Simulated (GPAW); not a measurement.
# Co2 Os4 Co2 0001: parallel and opposed starts, part 2 of 2

Wanted: the moments of Co2 Os4 Co2 0001 and the energy of each order that was tried.

GPAW 26.7.0; PBE; plane waves with GPAW's PAW setups, scalar-relativistic.

So far. Step 2 (Run 1 (ferro ++++)): After 50 cycles the largest moment stands at 1.87 μB.

## (3) Start 2: antiferro ++--

Reversing part of the moments tests the sign of the couplings between them.

order2.py

```python
import json
import numpy as np
from ase import Atoms
from ase.parallel import paropen, parprint
from gpaw import GPAW

atoms = Atoms(['Co', 'Co', 'Os', 'Os', 'Os', 'Os', 'Co', 'Co'],
    cell=[[2.734, 0.0, 0.0],
         [-1.367, 2.367713, 0.0],
         [0.0, 0.0, 25.795067]],
    scaled_positions=[[0.0, 0.0, 0.232603],
         [0.333333, 0.666667, 0.299078],
         [0.0, 0.0, 0.374236],
         [0.333333, 0.666667, 0.458079],
         [0.0, 0.0, 0.541921],
         [0.333333, 0.666667, 0.625764],
         [0.0, 0.0, 0.700922],
         [0.333333, 0.666667, 0.767397]],
    pbc=True,
    magmoms=[1.8, 1.8, 0.0, 0.0, 0.0, 0.0, -1.8, -1.8])
atoms.calc = GPAW(mode={'name': 'pw', 'ecut': 450},
    xc='PBE',
    kpts={'size': (20, 20, 1), 'gamma': True},
    occupations={'name': 'fermi-dirac', 'width': 0.05},
    convergence={'density': 1e-05, 'energy': 1e-05},
    maxiter=200,
    mixer={'name': 'pulay', 'beta': 0.03, 'nmaxold': 8, 'weight': 100},
    symmetry={'tolerance': 1e-4},
    txt='order2.txt')
e = atoms.get_potential_energy(force_consistent=True)
res = {'free_energy': e, 'energy_sigma0': atoms.get_potential_energy(), 'fermi_energy': atoms.calc.get_fermi_level()}
res['moments'] = atoms.get_magnetic_moments().tolist()
res['total'] = atoms.get_magnetic_moment()
parprint('site moments (muB):', np.round(res['moments'], 3))
parprint(f"total moment: {res['total']:.3f} muB")
parprint(f'free energy: {e:.6f} eV')
atoms.calc.write('order2.gpw')
with paropen('results.json', 'w') as f:
    json.dump(res, f)
```

The run is started by

```bash
$ OMP_NUM_THREADS=1 mpirun -n 4 gpaw python order2.py > order2.log
```

Numbers of over 12 decimals in the logs are rounded to 6 here.

Log:

```text
site moments (muB): [ 1.847  1.387 -0.031 -0.047  0.047  0.031 -1.387 -1.847]
total moment: -0.000 muB
free energy: -74.321615 eV

--- order2.txt ---
Input parameters:
  mode=PW(ecut=450),
  convergence={'density': 1e-05, 'energy': 1e-05},
  kpts=MonkhorstPack(size=(20, 20, 1), gamma=True),
  maxiter=200,
  mixer=Pulay(name='pulay', nmaxold=8, beta=0.03, weight=100, sigma=0.015, g_ss=None),
  occupations=Occupations(name='fermi-dirac', width=0.05),
  symmetry=Symmetry(tolerance=0.0001),
  xc=XC(name='PBE')

Diagonalizing LCAO Hamiltonian
Converting LCAO to pw mode

        Co

       Co
        Os

       Os
        Os

       Os
        Co

       Co

Atoms  # Å, Bohr magnetons
|   | symbol |         x |        y |         z |    initial magnetic moments |
|---|--------|-----------|----------|-----------|-----------------------------|
| 0 |     Co |  0.000000 | 0.000000 |  6.000010 | ( 0.0000,  0.0000,  1.8000) |
| 1 |     Co | -0.000001 | 1.578476 |  7.714737 | ( 0.0000,  0.0000,  1.8000) |
| 2 |     Os |  0.000000 | 0.000000 |  9.653443 | ( 0.0000,  0.0000,  0.0000) |
| 3 |     Os | -0.000001 | 1.578476 | 11.816178 | ( 0.0000,  0.0000,  0.0000) |
| 4 |     Os |  0.000000 | 0.000000 | 13.978889 | ( 0.0000,  0.0000,  0.0000) |
| 5 |     Os | -0.000001 | 1.578476 | 16.141624 | ( 0.0000,  0.0000,  0.0000) |
| 6 |     Co |  0.000000 | 0.000000 | 18.080330 | ( 0.0000,  0.0000, -1.8000) |
| 7 |     Co | -0.000001 | 1.578476 | 19.795057 | ( 0.0000,  0.0000, -1.8000) |

Unit cell  # Å
| periodic |         x |        y |         z |   lengths |     angles |
|----------|-----------|----------|-----------|-----------|------------|
|      yes |  2.734000 | 0.000000 |  0.000000 |  2.734000 |  90.000000 |
|      yes | -1.367000 | 2.367713 |  0.000000 |  2.734000 |  90.000000 |
|      yes |  0.000000 | 0.000000 | 25.795067 | 25.795067 | 120.000005 |

Number of symmetries: 6

BZ-sampling:
  Number of BZ points: 400
  Number of IBZ points: 44

  Monkhorst-Pack size: [20, 20, 1]
  Monkhorst-Pack shift: [0.025, 0.025, 0.0]

Plane wave coefficients: 3665
Cutoff: 450.000000 eV

Spin-components: 2 (collinear spins)
Bands:           60
Projectors:      48
Spin-degeneracy: 1
Datatype:        complex128

Parallelization:
  kpt:    4
  domain: 1
  band:   1

Density:
  Valence electrons: 92.0
  Components: 2
  Grid points: [ 14  14 128]
  Charge: 0.0  # |e|

Potential:
  Grid points: [ 14  14 128]

[... setups left out ...]
Reference energy: -2027306.667777  # eV

eigensolver:
  PPCG
  Converge bands: occupied
  niter=2

density mixing:
  Pulay-Mixer
  Linear mixing parameters: 0.03
  Old densities: 8
  Fourier metric: weight=100, sigma=0.015

occupation numbers:
  Fermi-Dirac:
    width: 0.0500  # eV

poisson solver:
  ecut: 3600.000000  # eV

xc functional:
  name: PBE with 2 nearest neighbor stencil

convergence criteria:
- Maximum integral of absolute [dens]ity change: 1e-05 electrons / valence electron
- Maximum [total energy] change in last 3 cyles: 1e-05 eV / valence electron
- Maximum integral of absolute [eigenst]ate change: 4e-08 eV^2 / valence electron
maximum number of iterations: 200

SCF iterations
|iter     |      energy | eigst |  dens |  magmom |
|---------|-------------|-------|-------|---------|
|iter:   1|       0s |  -82.695584 | +0.46 |       |  +0.0000|
|iter:   2|       8s | -106.141065 | +0.20 | -0.71 |  -0.0000|
|iter:   3|      16s |  -75.824685 | -0.49 | -0.58 |  -0.0001|
|iter:   4|      24s |  -75.487435 | -1.74 | -1.08 |  -0.0002|
|iter:   5|      31s |  -74.812702 | -1.63 | -1.13 |  +0.0015|
|iter:   6|      38s |  -74.598287 | -2.29 | -1.23 |  -0.0011|
|iter:   7|      45s |  -74.262999 | -1.53 | -1.29 |  -0.0020|
|iter:   8|      52s |  -74.182078 | -2.35 | -1.40 |  -0.0025|
|iter:   9|      60s |  -74.182293 | -3.28 | -1.48 |  -0.0025|
|iter:  10|      68s |  -74.174187 | -2.66 | -1.48 |  -0.0027|
[... 45 iterations left out ...]
|iter:  56|     394s |  -74.292566c| -8.24c| -4.63 |  -0.0000|
|iter:  57|     398s |  -74.292567c| -8.35c| -4.66 |  -0.0000|
|iter:  58|     401s |  -74.292567c| -8.49c| -4.69 |  -0.0000|
|iter:  59|     405s |  -74.292567c| -8.68c| -4.72 |  -0.0000|
|iter:  60|     410s |  -74.292567c| -8.13c| -4.74 |  -0.0000|
|iter:  61|     414s |  -74.292567c| -8.53c| -4.85 |  -0.0000|
|iter:  62|     419s |  -74.292567c| -8.78c| -4.92 |  -0.0000|
|iter:  63|     423s |  -74.292567c| -8.71c| -4.94 |  -0.0000|
|iter:  64|     427s |  -74.292567c| -8.54c| -5.00 |  -0.0000|
|iter:  65|     431s |  -74.292567c| -8.65c| -5.09c|  -0.0000|

Converged in 65 steps
Energy contributions relative to reference atoms: (reference = -2027306.667777)

Energy contributions:
  Kinetic:          50.257336
  Coulomb:         -47.536562
  Zero:              0.146739
  External:          0.000000
  Xc:              -77.131031
  Entropy:          -0.058096
  Spinorbit:         0.000000
  ----------------------------
  Free energy:     -74.321615
  Extrapolated:    -74.292567

dipole moment: (-28.609178, -23.076024, -0.000046)  # |e|*Ang

Total magnetic moment: (0.000000, 0.000000, -0.000005)

Local magnetic moments
|        x |        y |         z |
|----------|----------|-----------|
| 0.000000 | 0.000000 |  1.846865 |  # Co   0
| 0.000000 | 0.000000 |  1.386910 |  # Co   1
| 0.000000 | 0.000000 | -0.031062 |  # Os   2
| 0.000000 | 0.000000 | -0.047217 |  # Os   3
| 0.000000 | 0.000000 |  0.047218 |  # Os   4
| 0.000000 | 0.000000 |  0.031061 |  # Os   5
| 0.000000 | 0.000000 | -1.386916 |  # Co   6
| 0.000000 | 0.000000 | -1.846864 |  # Co   7

Fermi level: 6.360
Eigenvalues  # (at kpt = [-0.000, -0.000, 0.000])
| band index |      eig [eV] | occ [0-1] |      eig [eV] | occ [0-1] |
|------------|---------------|-----------|---------------|-----------|
|          0 |       -40.221 |     1.000 |       -40.221 |     1.000 |
|        ... |               |           |               |           |
|         43 |         5.416 |     1.000 |         5.416 |     1.000 |
|         44 |         5.416 |     1.000 |         5.416 |     1.000 |
|         45 |         5.568 |     1.000 |         5.568 |     1.000 |
|         46 |         5.745 |     1.000 |         5.745 |     1.000 |
|         47 |         5.745 |     1.000 |         5.745 |     1.000 |
|         48 |         6.159 |     0.982 |         6.159 |     0.982 |
|         49 |         6.305 |     0.751 |         6.305 |     0.751 |
|         50 |         6.305 |     0.751 |         6.305 |     0.751 |
|         51 |         6.951 |     0.000 |         6.951 |     0.000 |
|         52 |         6.951 |     0.000 |         6.951 |     0.000 |
|         53 |         7.232 |     0.000 |         7.232 |     0.000 |
|         54 |         7.232 |     0.000 |         7.232 |     0.000 |
|         55 |         7.303 |     0.000 |         7.303 |     0.000 |
|         56 |         7.590 |     0.000 |         7.589 |     0.000 |
|         57 |         7.786 |     0.000 |         7.786 |     0.000 |
|         58 |         7.786 |     0.000 |         7.786 |     0.000 |
|         59 |         8.052 |     0.000 |         8.052 |     0.000 |

No gap
No difference between direct/indirect transitions
```

Elapsed: 7.5 min, on 4 MPI ranks of Intel Xeon at 2.70GHz, shared host; peak memory 1.2 GiB; 30 min of CPU time.

Spin moment in the augmentation sphere by atom:

```tsv
atom	spin moment in the augmentation sphere (μB)
Co1	1.85
Co2	1.39
Os3	-0.03
Os4	-0.05
Os5	0.05
Os6	0.03
Co7	-1.39
Co8	-1.85
```

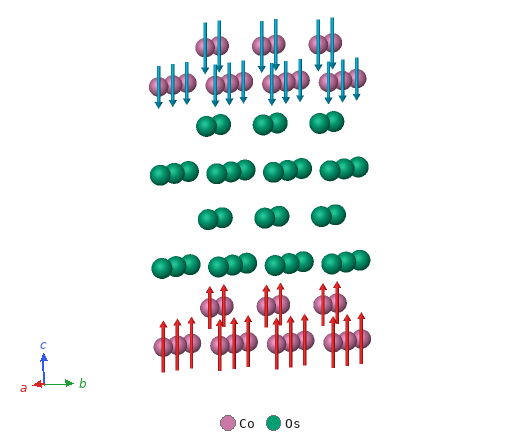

Spin moment in the augmentation sphere as arrows, the longest 1.85 μB. Up and down stand for the sign. Arrows give size and sign along the axis of quantisation, drawn up and down the page. The two directions have two colours. 2×3×1 cells are drawn. Some periodic images of atoms are drawn too.

Read from the output:

- magnetization: 0 μB
- final state: antiferromagnetic

It lies 1.11 meV a seeded atom under the first start, and its largest moment is 1.85 μB against 1.87 μB.

## (4) Ranking

These are free energies at a smearing of 0.05 eV, so its entropy term is in the differences. They are divided by the number of seeded atoms, so that cells of unlike size compare.

Orders:

```tsv
start	final state	typed order kept	energy over the lowest (meV a seeded atom)	largest site moment (μB)	net moment (μB a primitive cell)	mesh matched	CPU time (s)
ferro ++++	ferromagnetic	yes	1.113	1.867	6.398	yes	1421
antiferro ++--	antiferromagnetic	yes	0	1.847	0	yes	1787
```

## (5) What came out

| Item | Value |
| --- | --- |
| lowest state found | antiferromagnetic (typed antiferro ++--) |
| largest site moment | 1.85 μB |
| next state | ferromagnetic, 1.11 meV a seeded atom higher |

**Reading.** The lowest state found is antiferromagnetic, reached from the start antiferro ++--, with moments up to 1.85 μB. The two lowest states lie so close that the mesh, the functional or spin–orbit coupling could swap them. This is the lowest of 2 finished starts, no proof of the ground state.

[Logs and program files are shortened in this print: banners, set-up blocks, solver, clock and traceback lines can be left out without a mark of their own.]

[Logs are printed without paths, hosts, clocks, repeated set-up lines and the standing remarks that a program may print on its own settings, such as how far it seeks lower states.]

[Hosts, paths, dates, database ids (printed as entryN), source tags and the programs' standing remarks are cut or masked in the printed files.]

[Where a cell is said to come from a database of computed structures, the database is the Materials Project.]
